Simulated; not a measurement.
BPH$_{5}$OCl: several calculations on one system

**1. Relaxation**

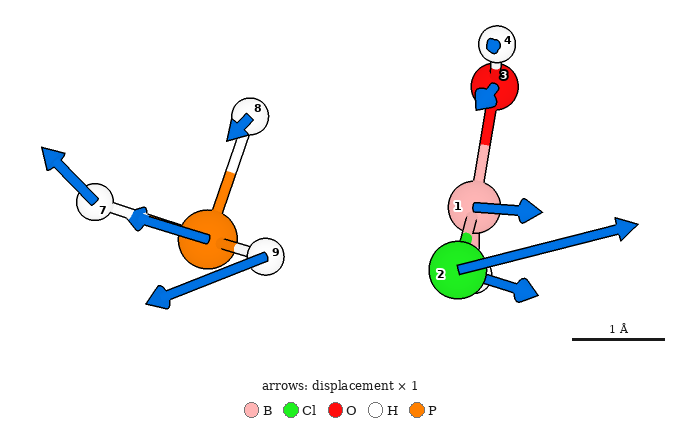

This is a relaxation of BPH5OCl. The starting structure is drawn; blue arrows show the displacements, at their true length. The two geometries are superimposed by the best rigid fit.

The picture is a ball-and-stick view, seen at a tilt.

The run was meant to prepare an end point of a later path (reaction) calculation, from a guessed geometry; whether the relaxed structure still is that end point isn't judged here.

Method: RKS revPBE/6-31G*. (no spin polarisation; force threshold 0.03 eV/Å; at most 50 steps)

> What did the optimiser do to the structure, and how much energy did it gain?

The largest move after the best rigid fit is that of the Cl atom, 2.05 Å. By element the largest moves are Cl 2.05 Å, H 1.60 Å, P 1.09 Å, B 0.84 Å, O 0.45 Å. Among the contacts that change: B–Cl 1.839 → 1.790 Å, H–P 1.426 → 1.437 Å, B–O 1.354 → 1.360 Å. Over 30 accepted moves (37 points after the start) the energy falls by 6.65 kcal/mol. Largest force component: 0.67 eV/Å at the start, 0.017 eV/Å at the end. The line search rejected the trial steps at points 4, 12, 14, 17, 30, 32, 34 of the run, counted from 0. The forces were under the threshold at step 28 (counted from 0), but the run went on from there.

Limits of the set-up: the start holds two separate molecules, 2.4 Å apart at their closest, whose relative position is a soft coordinate and is computed without a dispersion correction.

**2. Relaxation**

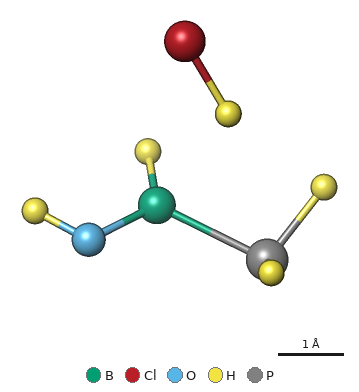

BPH$_{5}$OCl, before the relaxation. The picture is a ball-and-stick view, seen at a tilt.

The run was meant to prepare an end point of a later path (reaction) calculation, from a guessed geometry; whether the relaxed structure still is that end point isn't judged here.

Theory: RKS revPBE/6-31G*.

Input file:
```yaml
crystal:
  periodic: [false, false, false]
  atoms:
    - { symbol: B, position_ang: [0.117325, 0.53378, -0.241418] }
    - { symbol: Cl, position_ang: [0.402132, -0.396942, 2.672229] }
    - { symbol: O, position_ang: [1.216367, -0.081831, -0.778811] }
    - { symbol: H, position_ang: [1.037408, -1.029217, -0.938335] }
    - { symbol: H, position_ang: [-0.94323, -0.030658, -0.105353] }
    - { symbol: P, position_ang: [0.203488, 2.43945, 0.000952] }
    - { symbol: H, position_ang: [-0.537958, 2.60442, 1.2149] }
    - { symbol: H, position_ang: [1.504668, 2.617008, 0.574863] }
    - { symbol: H, position_ang: [0.4411, 0.760191, 1.994774] }
basis:
  gaussian: { orbitals: "6-31G*" }
hamiltonian:
  xc: revpbe
relax:
  f_tol: 0.03
  max_steps: 50
```

Launched with:
```bash
dft run input.yaml --threads 1 --pin off --max-ram 2048MiB --backend cpu --events-out ev --progress --plain --runs-dir out
```

### Where does the relaxation end?

After 35 accepted moves (36 points after the start) the energy has fallen by 0.271 eV. The largest force component goes from 0.61 to 0.024 eV/Å. The line search rejected the trial step at point 26 of the run, counted from 0. The atom that moves furthest after the best rigid fit is H5 (1.65 Å). By element the largest moves are H 1.65 Å, Cl 1.48 Å, O 1.24 Å, B 0.42 Å, P 0.37 Å. Some distances before and after: Cl2–H9 1.341 → 1.312 Å, B1–O3 1.370 → 1.383 Å, B1–P6 1.923 → 1.930 Å. Among the angles between lasting bonds that change: B1–P6–H7 101.4° → 96.6°, O3–B1–H5 122.6° → 119.4°, B1–P6–H8 102.4° → 99.5°.

The structure at the end:

```xyz
9

B     0.0439    0.8485   -0.5149
Cl    1.7595   -0.7003    3.1913
O     0.5011   -0.2259    0.2254
H     0.2829   -1.0784   -0.2032
H    -0.5370    0.6485   -1.5574
P     0.5082    2.6446    0.0186
H    -0.7838    3.2222   -0.2023
H     0.3871    2.5091    1.4399
H     1.2794   -0.4521    1.9963
```

After the run, drawn alike:

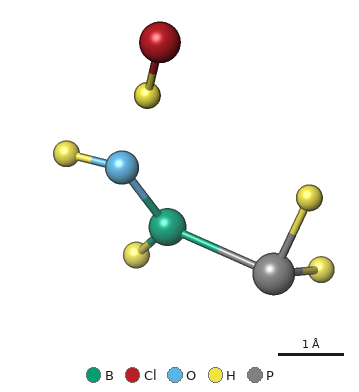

Limits of the set-up: the start holds two separate molecules, 2.2 Å apart at their closest, whose relative position is a soft coordinate and is computed without a dispersion correction.

**3. Path**

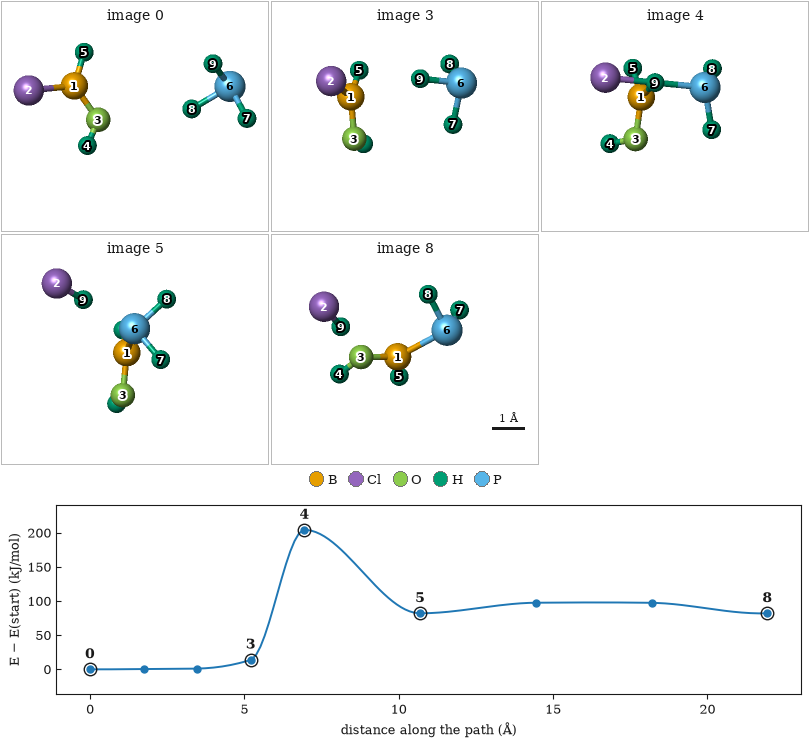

A search for the minimum-energy path of BPH5OCl, made up at the start of BH₂OCl and PH3 by the nudged elastic band. Images are numbered from 0 (start) to 8 (end). A ball-and-stick model, seen face on.

Level of theory: RKS revPBE/6-31G*. Set-up: 7 movable images; climbing image; force threshold 0.03 eV/Å; iteration limit 60; starting path through a guess of the saddle point.

Q: Describe the mechanism and the energy profile.

A: The path has more than one stage, and so few images may leave a stage unresolved. Breaking: B1–Cl2 (1.79 → 2.25 at the top → 4.37 Å), P6–H9 (1.44 → 1.70 at the top → 3.75 Å). Forming: B1–P6 (4.98 → 2.23 at the top → 1.93 Å), Cl2–H9 (5.96 → 1.64 at the top → 1.31 Å). Forward barrier 204.4 kJ/mol, backward barrier 122.3 kJ/mol, with image 4 at the top; the reaction energy is +82.1 kJ/mol. The profile has 2 maxima (images 4, 6) with a dip at image 5 (+82.1 kJ/mol), so the process runs in steps. The band converged in 47 iterations. The largest component of the band force went from 800 to 0.023 eV/Å. The climbing image converged on the top of the path. Its vibrational analysis gives one imaginary mode (726i cm⁻¹), as a transition state must have.

Limits of the set-up: the start holds two separate molecules, 3.0 Å apart at their closest, whose relative position is a soft coordinate and is computed without a dispersion correction.

The run took 20 min on 1 thread of Arm Neoverse N1, with other jobs on the host, peak memory 0.13 GiB.
